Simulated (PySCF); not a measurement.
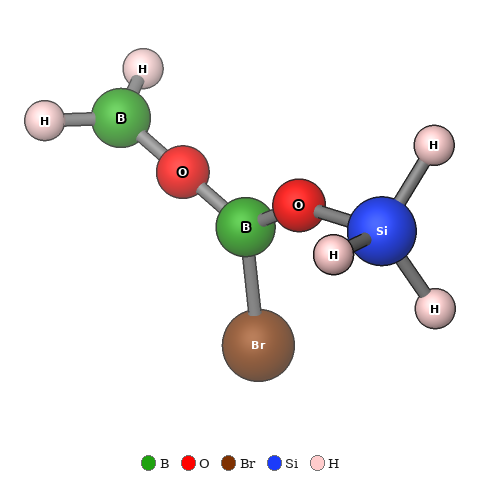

Geometry used (B₂SiH₅O₂Br, SMILES BOB(Br)O[SiH3]).

Vertical TDDFT excitations, PBE0/def2-SVPD, PySCF 2.14.0, at a GFN2-xTB geometry (no frequency check), gas phase.

**Where does it absorb, and how strongly?**

The lowest singlet lies at 5.85 eV (212 nm, f = 0.000); the brightest of the first 8 is S4 at 7.02 eV (177 nm), f = 0.040, mainly HOMO → LUMO+1 (96 %). No singlet lies below 3.1 eV (beyond 400 nm), so at this level no vertical transition falls in the visible.


```csv
state,E (eV),λ (nm),f,main character
S1,5.85,212,0.000,HOMO−1 → LUMO (67 %)
S2,6.45,192,0.013,HOMO → LUMO (99 %)
S3,6.81,182,0.000,HOMO−2 → LUMO (66 %)
S4,7.02,177,0.040,HOMO → LUMO+1 (96 %)
S5,7.15,173,0.002,HOMO → LUMO+2 (94 %)
S6,7.18,173,0.033,HOMO−1 → LUMO+1 (91 %)
S7,7.46,166,0.005,HOMO−2 → LUMO+1 (89 %)
S8,7.55,164,0.004,HOMO−3 → LUMO (73 %)
```

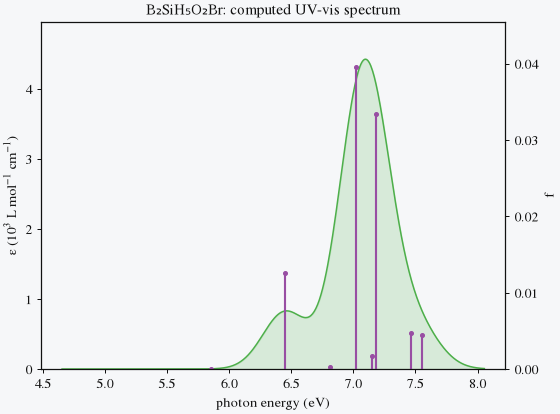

Only the first 8 singlet excitations are included; each is broadened by a Gaussian of 1/e half-width 0.25 eV. Sticks give oscillator strengths (right axis).

Note: the tight-binding geometry is rougher than a DFT one and adds to the error; spin-orbit coupling is left out, and with Br it can shift these levels and split any degenerate set; one conformer of a flexible molecule; core orbitals are frozen in the response.

The TDDFT PBE0/def2-SVPD run behind this (11 atoms in its input) took 41 s of wall time on one thread (processor not recorded).
